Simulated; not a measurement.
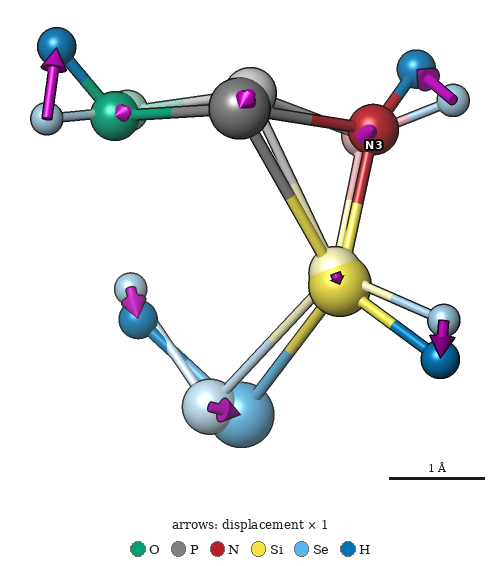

A relaxation of SiPNH4SeO. The starting structure is drawn faded, the final one solid; purple arrows show the displacements, at their true length. The two geometries are superimposed by the best rigid fit.

The picture is a ball-and-stick view, seen at a tilt.

The run was meant to prepare an end point of a later path (torsion) calculation, from a guessed geometry; whether the relaxed structure still is that end point isn't judged here.

Method: RKS PBE-D4/def2-mTZVP.

Input file:
```yaml
crystal:
  periodic: [false, false, false]
  atoms:
    - { symbol: O, position_ang: [0.3675, 1.905, -0.0994] }
    - { symbol: P, position_ang: [1.2316, 0.7077, 0.6852] }
    - { symbol: "N", position_ang: [1.276, -0.3396, -0.7934] }
    - { symbol: Si, position_ang: [-0.0573, -0.905, 0.0936] }
    - { symbol: Se, position_ang: [-2.0396, -0.228, -0.9584] }
    - { symbol: H, position_ang: [-0.0515, 2.5136, 0.6246] }
    - { symbol: H, position_ang: [2.088, -1.0415, -0.5998] }
    - { symbol: H, position_ang: [0.1057, -2.2525, 0.6298] }
    - { symbol: H, position_ang: [-1.38354, 1.16804, -1.31523] }
basis:
  gaussian: { orbitals: def2-mTZVP }
hamiltonian:
  xc: pbe
  dispersion: d4
relax:
  f_tol: 0.015
  max_steps: 40
```

Launched with:
```bash
dft run input.yaml --threads 2 --pin off --max-ram 3072MiB --backend cpu --events-out ev --progress --plain --runs-dir out
```

Describe the change and its energy.

Answer. After 13 accepted moves (17 points after the start) the energy has fallen by 0.982 eV. The largest force component goes from 3.5 to 0.0074 eV/Å. The line search rejected the trial steps at points 5, 9, 11, 16 of the run, counted from 0. H6 moves most after the best rigid fit: 0.81 Å. By element the largest moves are H 0.81 Å, N 0.50 Å, Se 0.38 Å, P 0.28 Å, O 0.20 Å, Si 0.14 Å. Some distances before and after: P2–Si4 2.148 → 2.244 Å, Se5–H9 1.583 → 1.494 Å, N3–H7 1.091 → 1.020 Å, Si4–Se5 2.344 → 2.282 Å. Bond angles that change, for instance: Si4–N3–H7 106.1° → 145.7°, P2–N3–H7 104.2° → 130.4°, Se5–Si4–H8 121.7° → 108.3°. Among other motions, torsion angles change about O1–P2 by about 65°.

Run time: the PBE-D4/def2-mTZVP relaxation behind this (9 atoms in its input) took 57 s on 2 threads of Arm Neoverse V2, with a peak memory of 0.19 GiB. The host was shared, so the time is rough. The program was a development build.
